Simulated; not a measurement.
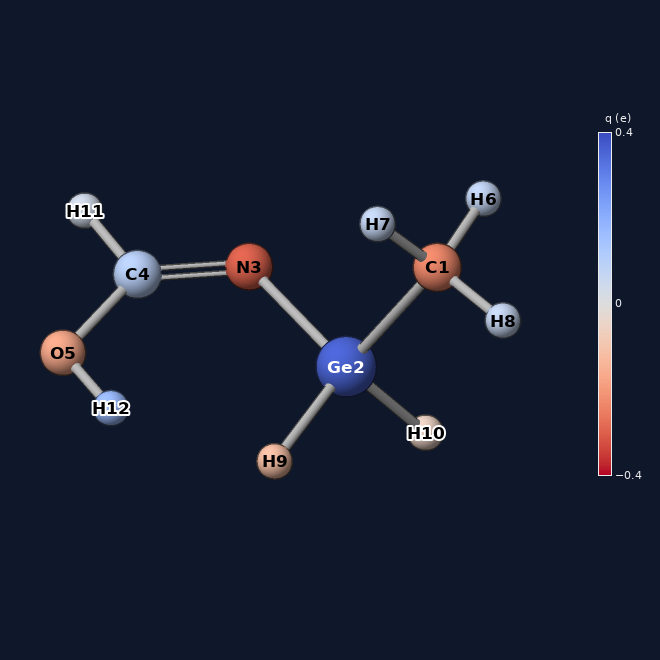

Atoms are coloured by their Mulliken charges. The geometry was computed by an optimisation with PBE-D4/def2-SVP. No frequency run is at hand to confirm it as a minimum. Level of theory: RKS PBE-D4/def2-SVP.

Which atom carries the highest charge (most positive or least negative)?

Ge2 (0.35 e).

And the lowest?

N3 (−0.29 e).

Give the Mulliken charges atom by atom.

```csv
atom,value (e)
C1,−0.23
Ge2,0.35
N3,−0.29
C4,0.10
O5,−0.17
H6,0.07
H7,0.07
H8,0.06
H9,−0.11
H10,−0.05
H11,0.04
H12,0.17
```

Mulliken values depend strongly on the basis set and can even reverse the polarity of a bond.

Timing: the run behind this (12 atoms in its input) took 27 s of wall time on 4 threads of Arm Neoverse V1. The host was shared, and the program was a development build.
